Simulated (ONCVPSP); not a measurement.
# Pseudopotential generation, with input and output: Cm

- system: curium (Cm, Z = 96), core [Xe] 4f14, reference valence 5d10 5f7 6s2 6p6 6d1 7s2, valence charge 28.
- method: ONCV potential, PBE, fully relativistic, made with ONCVPSP 4.0.1

## Outcome

- outcome: ended with an error
- hardware: 1 CPU thread, shared host

## Diagnosis

The generator stopped with the message “ERROR pspot: first pseudo wave function has node, program will stop”. In words: the optimised pseudo-wave of the first projector has a node, so the radial equation cannot be inverted for a potential. It was at work on the s channel when it stopped.

## Input
```
# ATOM AND REFERENCE CONFIGURATION
# atsym  z   nc   nv     iexc    psfile
  Cm 96.00   12    6        4      upf
#
#   n    l    f
    1    0    2.00
    2    0    2.00
    2    1    6.00
    3    0    2.00
    3    1    6.00
    3    2   10.00
    4    0    2.00
    4    1    6.00
    4    2   10.00
    4    3   14.00
    5    0    2.00
    5    1    6.00
    5    2   10.00
    5    3    7.00
    6    0    2.00
    6    1    6.00
    6    2    1.00
    7    0    2.00
#
# PSEUDOPOTENTIAL AND OPTIMIZATION
# lmax
    3
#
#   l,   rc,      ep,       ncon, nbas, qcut
    0    0.75    0.00    4    9   14.60
    1    2.25    0.00    4    7    4.90
    2    1.30    0.00    4    9   12.90
    3    1.10    0.00    3    6    9.80
#
# LOCAL POTENTIAL
# lloc, lpopt,  rc(5),   dvloc0
    4    1    0.55    3.00
#
# VANDERBILT-KLEINMAN-BYLANDER PROJECTORs
# l, nproj, debl
    0    2    2.90
    1    3    1.10
    2    2    1.80
    3    2    0.50
#
# MODEL CORE CHARGE
# icmod, fcfact, rcfact
    0    0.00    0.00
#
# LOG DERIVATIVE ANALYSIS
# epsh1, epsh2, depsh
   -6.00    5.00    0.04
#
# OUTPUT GRID
# rlmax, drl
    6.00    0.01
#
# TEST CONFIGURATIONS
# ncnf
    4
# nvcnf
#   n    l    f
    6
    5    2   10.00
    5    3    7.00
    6    0    2.00
    6    1    6.00
    6    2    1.00
    7    0    1.00
#
    6
    5    2   10.00
    5    3    7.00
    6    0    2.00
    6    1    6.00
    6    2    1.00
    7    0    0.00
#
    6
    5    2   10.00
    5    3    7.00
    6    0    2.00
    6    1    6.00
    6    2    0.00
    7    0    0.00
#
    6
    5    2   10.00
    5    3    6.00
    6    0    2.00
    6    1    6.00
    6    2    2.00
    7    0    2.00
#
```

Command:
```bash
oncvpspr.x < Cm.dat > Cm.out
```

## Output (extracts)
```
ONCVPSP  (Optimized Norm-Conservinng Vanderbilt PSeudopotential)
relativistic version 4.0.1

#   n    l    f        energy (Ha)
    1    0    2.00    -4.7275350D+03
    2    0    2.00    -8.9749664D+02
    2    1    6.00    -6.9184959D+02    -8.6621096D+02
    3    0    2.00    -2.2971891D+02
    3    1    6.00    -1.7493918D+02    -2.1557042D+02
    3    2   10.00    -1.4503923D+02    -1.5306691D+02
    4    0    2.00    -6.0077146D+01
    4    1    6.00    -4.2815779D+01    -5.3636436D+01
    4    2   10.00    -3.0770205D+01    -3.2728001D+01
    4    3   14.00    -1.6960277D+01    -1.7488872D+01
    5    0    2.00    -1.3684572D+01
    5    1    6.00    -8.4139310D+00    -1.1107838D+01
    5    2   10.00    -4.2634552D+00    -4.6654885D+00
    5    3    7.00    -2.2125713D-01    -2.7250413D-01
    6    0    2.00    -2.0476416D+00
    6    1    6.00    -8.5053162D-01    -1.2867494D+00
    6    2    1.00    -6.6334829D-02    -8.7294120D-02
    7    0    2.00    -1.6670195D-01

Reference configufation results
  iterations    34
  all-electron total energy (Ha)   -3.13663789D+04

Begin loop to  construct optimized pseudo wave functions
and semi-local pseudopoentials for all angular momenta

Calculating optimized projector #   1

 for l=   0

    Fraction of norm inside rc  0.085835
    Optimizing pswf for qcut=  14.59 a_B^-1,  ecut= 106.46 Ha
    Residual kinetic energy error=  3.93D-03 Ha
 ERROR pspot:  first pseudo wave function has node,          program will stop
 ERROR pspot: try changing psp parameters for this l
```

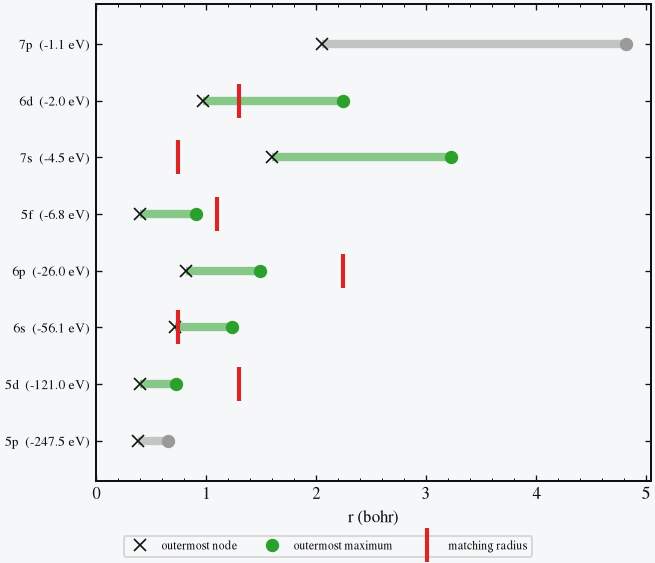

Outer shells of the all-electron reference atom: each bar runs from the outermost node (or the nucleus) to the outermost maximum of u(r); the tick is the radius chosen for the pseudo-wave. Shells without a tick have no pseudo-wave of their own. Levels, nodes and maxima are from ld1.x, scalar-relativistic.

- Radii against the shells: 5d: 1.30 bohr, outside the maximum; 6s: 0.75 bohr, between node and maximum; 6p: 2.25 bohr, outside the maximum; 5f: 1.10 bohr, outside the maximum; 7s: 0.75 bohr, inside the outermost node; 6d: 1.30 bohr, between node and maximum.

The ONCVPSP run behind this lasted 0.43 s of wall time on one thread (processor not recorded).
